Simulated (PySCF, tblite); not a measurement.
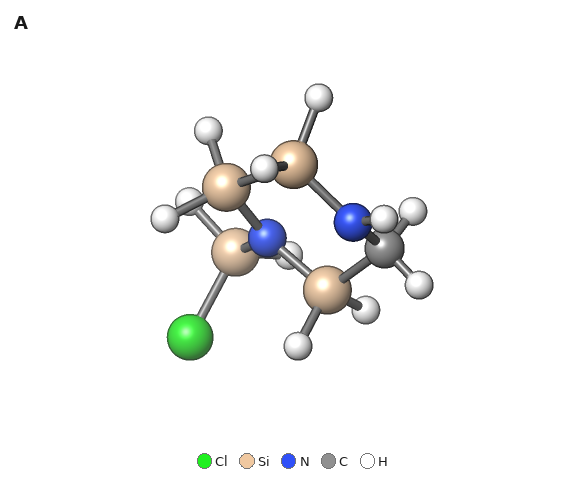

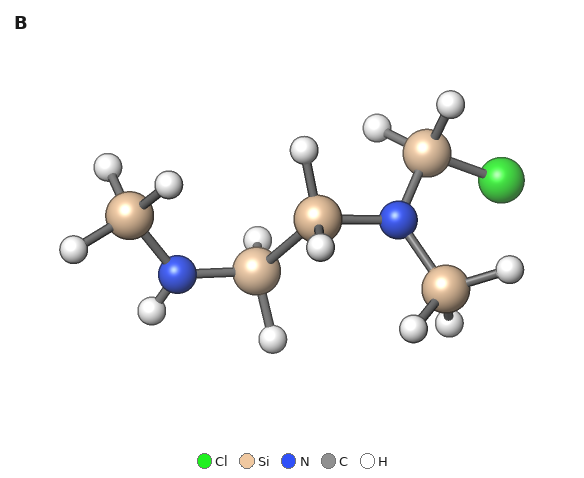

Two related species, optimised with GFN2-xTB; properties computed with PySCF 2.14.0. Both: charge 0, singlet.

**Identify both.**

A is CH11ClN2Si4 (Cl[SiH2]N1[SiH2]CN[SiH2][SiH2]1), B is ClH13N2Si5 ([SiH3]N[SiH2][SiH2]N([SiH3])[SiH2]Cl).

Compare them. With PBE0/pcSseg-1: dipole moment (D), HOMO–LUMO gap (eV), HOMO energy (Kohn–Sham orbital) (eV), shielding of Cl (ppm), Hirshfeld charge of Cl (e), IAO charge of Cl (e). With GFN2-xTB: mean Cl–Si length (Å).

```tsv
quantity	A	B
dipole moment (D)	2.42	1.91
HOMO–LUMO gap (eV)	5.91	6.22
HOMO energy (Kohn–Sham orbital) (eV)	−6.78	−7.20
shielding of Cl (ppm)	929.7	946.9
Hirshfeld charge of Cl (e)	−0.11	−0.09
IAO charge of Cl (e)	−0.32	−0.30
mean Cl–Si length (Å)	2.000	2.004
```

Each is one conformer, and GFN2-xTB frequency runs at these geometries show minima.

The geometry is semi-empirical. Around Si such bond lengths and angles can be off by a tenth of an ångström or more and by several degrees, and values that hang on the shape move with them.

Wall-clock times with 19 to 21 atoms in the input: PBE0/pcSseg-1 NMR shielding in PySCF (2 runs), 55 to 89 s each. They ran on one thread of Arm Neoverse V1. The times give a sense of scale. The hosts were shared, so the times are rough.
